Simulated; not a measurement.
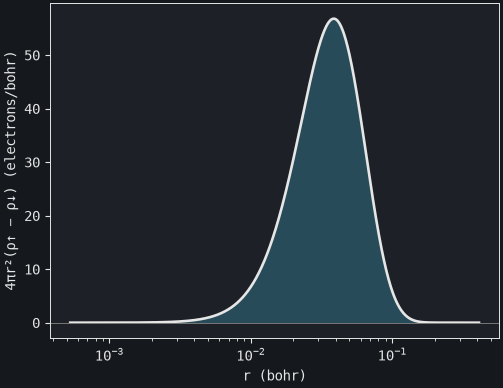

System: the americium ion Am⁸⁸⁺, configuration [He] 2s2 2p3 (high spin). All numbers are computed, not measured: scalar-relativistic Kohn-Sham, PBE, spin-polarised, spherical densities, finite nucleus (the in-house radial solver).

```
Z 95
configuration [He] 2s2 2p3 3s0 3p0 3d0
relativity scalar-relativistic
functional pbe,pbe
spin polarised
nucleus finite rms 5.9048 fm
c 137.035999084
```

The plot shows the radial spin density.

**Describe it and give its main numbers.**

The curve integrates to 3 unpaired electrons, held by 2p (+3). Its largest value, 56.8 electrons/bohr, lies near r = 0.039 bohr. Regions of the opposite sign are negligible.

Timing: the run behind this needed 0.11 s of wall time on one thread (processor not recorded).
